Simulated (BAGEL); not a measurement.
**C2H5N (aziridine) at HF/ANO-RCC-MB (density fitting with svp-jkfit)**

Aim: the energy difference between two shapes of C2H5N (aziridine) at HF/ANO-RCC-MB (density fitting with svp-jkfit), from 2 runs. 

The calculation is run with BAGEL 1.2.2.

2 further runs of the same task are left out: 2 set aside as unsound or not needed.

## (1) The structure to begin with

C2H5N: 8 atoms, total charge 0, spin state singlet. As SMILES, `C1CN1`. The shape is that of a GFN2-xTB optimisation.

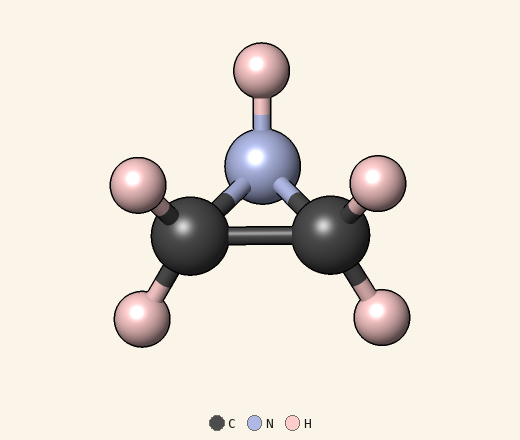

Viewed from a chosen angle; carbon dark grey, nitrogen light blue, hydrogen pink.

## (2) Energy and forces at HF/ANO-RCC-MB (density fitting with svp-jkfit)

File input.json:

```json
{ "bagel": [

{
  "title": "molecule",
  "basis": "ano-rcc-mb.json",
  "df_basis": "svp-jkfit",
  "angstrom": true,
  "geometry": [
    { "atom": "C", "xyz": [   -0.440320,    0.368180,   -0.532490 ] },
    { "atom": "C", "xyz": [    0.705550,    0.036090,    0.338370 ] },
    { "atom": "N", "xyz": [   -0.631410,   -0.384560,    0.684110 ] },
    { "atom": "H", "xyz": [   -0.530100,   -0.127020,   -1.492860 ] },
    { "atom": "H", "xyz": [   -0.842500,    1.371820,   -0.509460 ] },
    { "atom": "H", "xyz": [    1.116380,    0.804500,    0.978980 ] },
    { "atom": "H", "xyz": [    1.429340,   -0.695250,   -0.003690 ] },
    { "atom": "H", "xyz": [   -0.806940,   -1.373750,    0.537050 ] }
  ]
},
{
  "title": "force",
  "method": [
    { "title": "hf", "charge": 0 }
  ]
}

]}
```

The basis set ANO-RCC-MB is read from a file made from the Basis Set Exchange's data (not shown).

Run with:

```console
BAGEL_NUM_THREADS=1 BAGEL input.json > input.out
```

The program printed:

```text
* using 1 threads per process

  ===============================================================
  ===============================================================

  *** Geometry ***

  { "atom" : "C", "xyz" : [     -0.832084,      0.695759,     -1.006260 ] },
  { "atom" : "C", "xyz" : [      1.333296,      0.068200,      0.639427 ] },
  { "atom" : "N", "xyz" : [     -1.193192,     -0.726713,      1.292781 ] },
  { "atom" : "H", "xyz" : [     -1.001744,     -0.240033,     -2.821097 ] },
  { "atom" : "H", "xyz" : [     -1.592094,      2.592364,     -0.962740 ] },
  { "atom" : "H", "xyz" : [      2.109652,      1.520285,      1.850004 ] },
  { "atom" : "H", "xyz" : [      2.701061,     -1.313832,     -0.006973 ] },
  { "atom" : "H", "xyz" : [     -1.524896,     -2.596011,      1.014877 ] },

  Number of auxiliary basis functions:      317

  Since a DF basis is specified, we compute 2- and 3-index integrals:
    o Being stored without compression. Storage requirement is 0.001 GB

  Number of basis functions:       20
  Number of electrons      :       24

    * METHOD: MOLECULE                             0.10

  The gradients will be computed analytically.

  *** RHF ***

  === Nuclear Repulsion ===
    76.8510213583

      * DIIS with orbital gradients will be used.

  === RHF iteration (ano-rcc-mb.json) ===
      0       -132.80709365          0.01289951           0.00
      1       -132.83179342          0.00494060           0.00
      2       -132.83470785          0.00111938           0.00
      3       -132.83506763          0.00018426           0.00
      4       -132.83508324          0.00005402           0.00
      5       -132.83508466          0.00000654           0.00
      6       -132.83508467          0.00000149           0.00
      7       -132.83508467          0.00000027           0.00
      8       -132.83508467          0.00000011           0.00
      9       -132.83508467          0.00000003           0.00
     10       -132.83508467          0.00000001           0.00
    * SCF iteration converged.

    * Permanent dipole moment:
           (   -0.252727,     0.375574,     0.476132) a.u.

  * Nuclear energy gradient

    o Atom   0
        x          0.0188568511
        y         -0.0163474416
        z          0.0371719094
    o Atom   1
        x         -0.0433475685
        y          0.0018546710
        z         -0.0102140900
    o Atom   2
        x          0.0461742188
        y         -0.0055083398
        z         -0.0629921627
    o Atom   3
        x          0.0014622213
        y          0.0183081788
        z          0.0356191047
    o Atom   4
        x          0.0147122104
        y         -0.0411905070
        z          0.0014968197
    o Atom   5
        x         -0.0187362493
        y         -0.0314345132
        z         -0.0239511109
    o Atom   6
        x         -0.0264807159
        y          0.0263503366
        z          0.0143295054
    o Atom   7
        x          0.0073590322
        y          0.0479676152
        z          0.0085400244
  * Gradient computed with                              1.26

    * METHOD: FORCE                                1.35

  ===============================================================
```

Run time: 1.6 s. Hardware: 1 thread of Arm Neoverse V2, shared host; peak memory 0.082 GiB.

## (3) The distorted shape at the same level

File job.json:

```json
{ "bagel" : [

{
  "title" : "molecule",
  "basis" : "ano-rcc-mb.json",
  "df_basis" : "svp-jkfit",
  "angstrom" : true,
  "geometry" : [
    { "atom" : "C", "xyz" : [      -0.400985,       0.388054,      -0.531678 ] },
    { "atom" : "C", "xyz" : [       0.649506,      -0.035607,       0.307122 ] },
    { "atom" : "N", "xyz" : [      -0.643041,      -0.341646,       0.721224 ] },
    { "atom" : "H", "xyz" : [      -0.498599,      -0.082069,      -1.494437 ] },
    { "atom" : "H", "xyz" : [      -0.845138,       1.363541,      -0.532775 ] },
    { "atom" : "H", "xyz" : [       1.101057,       0.750105,       1.009506 ] },
    { "atom" : "H", "xyz" : [       1.447904,      -0.639875,      -0.045070 ] },
    { "atom" : "H", "xyz" : [      -0.775713,      -1.422184,       0.517555 ] }
  ]
},

{
  "title" : "force",
  "method" : [
    {
      "title" : "hf"
    }
  ]
}

]}
```

The basis set ANO-RCC-MB is read from a file made from the Basis Set Exchange's data (not shown).

Run with:

```console
BAGEL_NUM_THREADS=1 BAGEL job.json > job.out
```

The program printed:

```text
* using 1 threads per process

  ===============================================================
  ===============================================================

  *** Geometry ***

  { "atom" : "C", "xyz" : [     -0.757752,      0.733316,     -1.004726 ] },
  { "atom" : "C", "xyz" : [      1.227388,     -0.067287,      0.580376 ] },
  { "atom" : "N", "xyz" : [     -1.215171,     -0.645617,      1.362916 ] },
  { "atom" : "H", "xyz" : [     -0.942216,     -0.155088,     -2.824077 ] },
  { "atom" : "H", "xyz" : [     -1.597079,      2.576719,     -1.006799 ] },
  { "atom" : "H", "xyz" : [      2.080696,      1.417493,      1.907690 ] },
  { "atom" : "H", "xyz" : [      2.736142,     -1.209189,     -0.085170 ] },
  { "atom" : "H", "xyz" : [     -1.465885,     -2.687538,      0.978037 ] },

  Number of auxiliary basis functions:      317

  Since a DF basis is specified, we compute 2- and 3-index integrals:
    o Being stored without compression. Storage requirement is 0.001 GB

  Number of basis functions:       20
  Number of electrons      :       24

    * METHOD: MOLECULE                             0.10

  The gradients will be computed analytically.

  *** RHF ***

  === Nuclear Repulsion ===
    77.5330155865

      * DIIS with orbital gradients will be used.

  === RHF iteration (ano-rcc-mb.json) ===
      0       -132.78029010          0.01268178           0.00
      1       -132.80425085          0.00515960           0.00
      2       -132.80722664          0.00115749           0.00
      3       -132.80758843          0.00021193           0.00
      4       -132.80760726          0.00007849           0.00
      5       -132.80761018          0.00001065           0.00
      6       -132.80761022          0.00000251           0.00
      7       -132.80761022          0.00000067           0.00
      8       -132.80761022          0.00000023           0.00
      9       -132.80761022          0.00000008           0.00
     10       -132.80761022          0.00000003           0.00
     11       -132.80761022          0.00000001           0.01
    * SCF iteration converged.

    * Permanent dipole moment:
           (   -0.290153,     0.387835,     0.496957) a.u.

  * Nuclear energy gradient

    o Atom   0
        x          0.0710333724
        y         -0.0241853020
        z          0.0615787509
    o Atom   1
        x         -0.1598877305
        y         -0.0853912054
        z         -0.0856859269
    o Atom   2
        x          0.0983603544
        y          0.1129155676
        z         -0.0394164795
    o Atom   3
        x          0.0067566208
        y          0.0264615187
        z          0.0393395130
    o Atom   4
        x          0.0091391661
        y         -0.0526515883
        z         -0.0009476401
    o Atom   5
        x         -0.0029678878
        y          0.0019272304
        z          0.0108124269
    o Atom   6
        x         -0.0348398694
        y          0.0517904555
        z          0.0211870984
    o Atom   7
        x          0.0124059740
        y         -0.0308666765
        z         -0.0068677427
  * Gradient computed with                              1.30

    * METHOD: FORCE                                1.40

  ===============================================================
```

It took 1.7 s on 1 thread of Arm Neoverse V2, shared host; peak memory 0.082 GiB.

## (4) What came out

At HF/ANO-RCC-MB (density fitting with svp-jkfit):

```
                                 quantity          value
                first shape: total energy  -132.83508 Eh
               first shape: dipole moment         1.67 D
    first shape: largest force on an atom     4.026 eV/Å
            distorted shape: total energy  -132.80761 Eh
           distorted shape: dipole moment         1.76 D
distorted shape: largest force on an atom    10.310 eV/Å
   energy change with the atoms displaced       0.748 eV
```

What this shows: With the atoms displaced the energy rises by 0.75 eV (17.2 kcal/mol). The first shape isn't relaxed at this level, so the change isn't measured from a minimum. The minimal basis adds a large error of its own. The largest force (first shape) is 4.03 eV/Å: the shape isn't a stationary point for this species at this level. The basis (first shape) was made for a relativistic Hamiltonian, but the run is non-relativistic. The basis (distorted shape) was made for a relativistic Hamiltonian, but the run is non-relativistic.
